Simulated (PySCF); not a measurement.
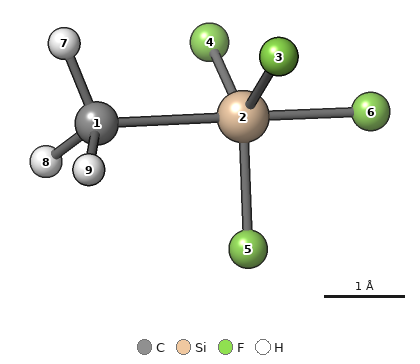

**Figure 1.** The structure (ball-and-stick view, seen at a tilt; atoms are numbered from 1 in the order of the input).

Run report: CH3F4Si (charge −1), NMR shielding calculation

CH3F4Si, charge −1, computed with GIAO PBE0/pcSseg-1 NMR shielding, non-relativistic, gas phase (PySCF 2.14.0).

The run did not end well. The geometry comes from this level: B3LYP-D3(BJ)/def2-SVP.

Input file:
```
{"job": {"kind": "nmr", "xc": "PBE0", "basis": "pcSseg-1", "scf": {"max_cycle": 2}, "pop": false}, "charge": -1, "multiplicity": 1}
C      1.091278     0.163997    -0.332717
Si    -0.744151    -0.123116     0.211410
F     -1.267387     1.135278    -0.763777
F     -0.357007     0.189461     1.810806
F     -0.700719    -1.693497    -0.375234
F     -2.343577    -0.383955     0.680240
H      1.434445     1.182041    -0.073944
H      1.773389    -0.552404     0.160072
H      1.211854     0.039513    -1.424157
```

The first line tells a small driver script what to run in PySCF; the rest is the geometry in Å.

Run as:
```bash
OMP_NUM_THREADS=1 python <driver script> task.json out
```

What the program printed:
```
final grid: 85672 points
cycle   1  E = -728.3017792361  dE =  2.284e-01  |g| = 1.067e+00  |ddm| = 2.604e+00
cycle   2  E = -728.1817179348  dE =  1.201e-01  |g| = 1.455e+00  |ddm| = 1.411e+00
SCF not converged, last energy = -728.1817179348
```

Outcome:

| quantity | value |
| --- | --- |
| outcome | not converged |
| total energy | −728.181718 hartree |
| HOMO | −0.95 eV |
| LUMO | 6.46 eV |
| hardware | 1 CPU thread, shared host |
| wall time | 1.6 s |
| peak memory | 0.57 GiB |

Some settings of this run were drawn to be unusual or wrong. The run did not converge. At least one of its steps failed, so the values that rest on that step are not results.

Hardware used: one thread of Intel Xeon Platinum 8488C. The machine was shared with other jobs.
